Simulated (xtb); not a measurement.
# CH6AlBrN− (SMILES C[NH][AlH2-][Br]) at GFN1-xTB

What is the vertical singlet–triplet gap of CH6AlBrN− at GFN1-xTB? 

Program for the calculation: xtb 6.7.1.

3 further runs of the same task are left out: 3 set aside as unsound or not needed.

### Step 1. The molecule

CH6AlBrN− has 10 atoms, charge -1, and is taken as a singlet. SMILES: `C[NH][AlH2-][Br]`. The shape comes from GFN2-xTB, which is rough for such elements, and wasn't checked as a minimum. This is one conformer, not always the lowest.

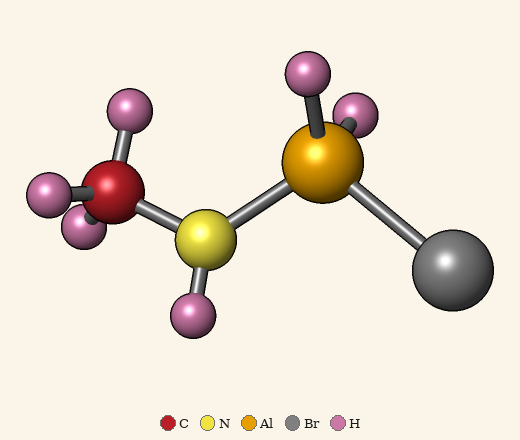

The structure, seen from a chosen angle (carbon red, nitrogen yellow, aluminium amber, bromine grey, hydrogen pink).

### Step 2. Energy and forces at GFN1-xTB

File mol.xyz:

```xyz
10

C     -0.30366     1.29360     0.59684
N     -0.61075    -0.07784     0.29207
Al     0.58641    -1.07336    -0.66120
Br    -0.33984    -3.15960    -0.97797
H     -0.24932     1.49254     1.68024
H      0.67392     1.51735     0.16710
H     -1.03181     2.00323     0.16927
H     -1.51595    -0.32767     0.67836
H      0.84234    -0.41809    -2.09114
H      1.94866    -1.25015     0.14644
```

Command:

```
xtb mol.xyz --gfn 1 --json --grad -c -1 > out.txt
```

The log of the run:

```text
* xtb version 6.7.1
[...]
          :  # basis functions                  40          :
[...]
          :  # electrons                        26          :
[...]
          :  Hamiltonian                  GFN1-xTB          :
[...]
          :  net charge                         -1          :
          :  unpaired electrons                  0          :
[...]
   *** convergence criteria satisfied after 13 iterations ***
[...]
         ::                     SUMMARY                     ::
         :::::::::::::::::::::::::::::::::::::::::::::::::::::
         :: total energy             -14.021567632361 Eh    ::
         :: gradient norm              0.035078192996 Eh/a0 ::
         :: HOMO-LUMO gap              5.136944537758 eV    ::
         ::.................................................::
         :: SCC energy               -14.119189426762 Eh    ::
         :: -> electrostatic           0.144344843522 Eh    ::
         :: repulsion energy           0.100807769135 Eh    ::
         :: dispersion energy         -0.003185974486 Eh    ::
         :: halogen bond corr.        -0.000000000249 Eh    ::
         :: add. restraining           0.000000000000 Eh    ::
         :: total charge              -1.000000000000 e     ::
         :::::::::::::::::::::::::::::::::::::::::::::::::::::
[...]
        13        2.0000           -0.1544996              -4.2041 (HOMO)
        14                          0.0342797               0.9328 (LUMO)
[...]
     #   Z sym  total        # sym  WBO       # sym  WBO       # sym  WBO
 ---------------------------------------------------------------------------
     1   6 C    3.996 --     2 N    1.009     7 H    0.981     5 H    0.981
                             6 H    0.972
     2   7 N    2.949 --     1 C    1.009     8 H    0.949     3 Al   0.874
     3  13 Al   3.872 --     4 Br   1.207     2 N    0.874    10 H    0.858
                             9 H    0.858
     4  35 Br   1.282 --     3 Al   1.207
     5   1 H    1.022 --     1 C    0.981
     6   1 H    1.014 --     1 C    0.972
     7   1 H    1.022 --     1 C    0.981
     8   1 H    0.984 --     2 N    0.949
     9   1 H    0.956 --     3 Al   0.858
    10   1 H    0.956 --     3 Al   0.858
 ---------------------------------------------------------------------------
[...]
          | TOTAL ENERGY              -14.021567632361 Eh   |
          | GRADIENT NORM               0.035078192996 Eh/α |
          | HOMO-LUMO GAP               5.136944537758 eV   |
           -------------------------------------------------
[...]
```

Standard error:

```text
normal termination of xtb
```

Wall time 0.029 s (1 thread of AMD EPYC 9R45 (Zen 5), shared host).

### Step 3. The triplet at the same level

File coord:

```
$coord
     -0.573834235004      2.444549714816      1.127864140222  c
     -1.154150230615     -0.147096281541      0.551932309219  n
      1.108154296742     -2.028356433128     -1.249486913603  al
     -0.642204526193     -5.970778663368     -1.848095458100  br
     -0.471146517392      2.820491830049      3.175193423641  h
      1.273524229908      2.867375935201      0.315773235425  h
     -1.949838312650      3.785556064634      0.319873941115  h
     -2.864730318626     -0.619206559256      1.281914613901  h
      1.591791903817     -0.790075595445     -3.951681888250  h
      3.682433710013     -2.362441114701      0.276731493690  h
$end
```

Command:

```
xtb coord --grad --json -c -1 -u 2 --gfn1 -P 1 > out.txt
```

The log of the run, cut to the lines that bear on the results:

```text
* xtb version 6.7.1
[...]
[WARNING] Please study the warnings concerning your input carefully
-1- prog_main_parseArguments: The use of '--gfn1' is discouraged, please use '--gfn 1' next time
########################################################################
[...]
          :  # basis functions                  40          :
[...]
          :  # electrons                        26          :
[...]
          :  Hamiltonian                  GFN1-xTB          :
[...]
          :  net charge                         -1          :
          :  unpaired electrons                  2          :
[...]
   *** convergence criteria satisfied after 25 iterations ***
[...]
         ::                     SUMMARY                     ::
         :::::::::::::::::::::::::::::::::::::::::::::::::::::
         :: total energy             -13.790918843911 Eh    ::
         :: gradient norm              0.072730497708 Eh/a0 ::
         :: HOMO-LUMO gap              0.446284857346 eV    ::
         ::.................................................::
         :: SCC energy               -13.888540638309 Eh    ::
         :: -> electrostatic           0.117133043191 Eh    ::
         :: repulsion energy           0.100807769133 Eh    ::
         :: dispersion energy         -0.003185974486 Eh    ::
         :: halogen bond corr.        -0.000000000249 Eh    ::
         :: add. restraining           0.000000000000 Eh    ::
         :: total charge              -1.000000000306 e     ::
         :::::::::::::::::::::::::::::::::::::::::::::::::::::
[...]
        14        0.9998            0.0489667               1.3325 (HOMO)
        15        0.0002            0.0653674               1.7787 (LUMO)
[...]
          | TOTAL ENERGY              -13.790918843911 Eh   |
          | GRADIENT NORM               0.072730497708 Eh/α |
          | HOMO-LUMO GAP               0.446284857346 eV   |
           -------------------------------------------------
[...]
```

Standard error:

```text
normal termination of xtb
```

Wall time 0.033 s (1 thread of AMD EPYC 9R45 (Zen 5), shared host).

### Step 4. Outcome

Level: GFN1-xTB.

| quantity | value |
| --- | --- |
| singlet: total energy | -14.02157 Eh |
| singlet: HOMO energy | -4.20 eV |
| singlet: LUMO energy | 0.93 eV |
| singlet: HOMO–LUMO gap | 5.14 eV |
| singlet: dispersion energy | -8.36 kJ/mol |
| singlet: largest force on an atom | 1.130 eV/Å |
| triplet: total energy | -13.79092 Eh |
| triplet: HOMO energy (partly filled) | 1.33 eV |
| triplet: LUMO energy | 1.78 eV |
| triplet: dispersion energy | -8.36 kJ/mol |
| triplet: largest force on an atom | 2.070 eV/Å |
| vertical energy of the triplet above the singlet | 6.276 eV |

The method runs without spin polarisation, so open shells lack the exchange term that lowers high spin: such gaps come out too high and can have the wrong sign. The largest force (singlet) is 1.13 eV/Å: the shape isn't a stationary point for this species at this level. At this shape the triplet lies 6.28 eV (606 kJ/mol) above the singlet. For an anion a state so high probably lies above electron detachment. Mulliken charges (singlet) run from -0.55 on N2 to +0.14 on H8. The HOMO (triplet) lies at positive energy, 1.33 eV: the electron is unbound at this level or held by a compact basis; values depend on the basis.
